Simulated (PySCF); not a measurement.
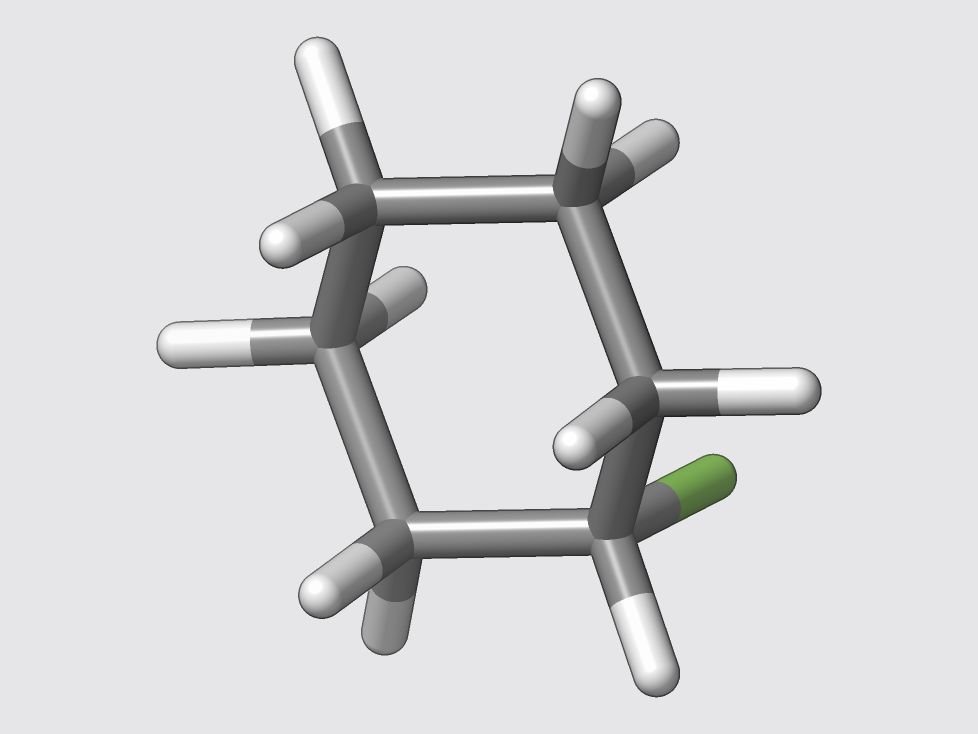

Figure made from data computed with PySCF.

Stick drawing of a structure. Every bond is drawn as one stick, whatever its order. Colours: fluorine green, carbon grey, hydrogen white.

> Count the atoms of each element.

C6H11F, 18 atoms: 6 carbon, 11 hydrogen and 1 fluorine.

> What is its SMILES?

FC1CCCCC1

> Name functional groups in it.

Among them: C–F bond.

Run time: the PBE0-D3(BJ)/def2-SVP geometry optimisation behind this (18 atoms in its input) took 44 s on one thread (processor not recorded).
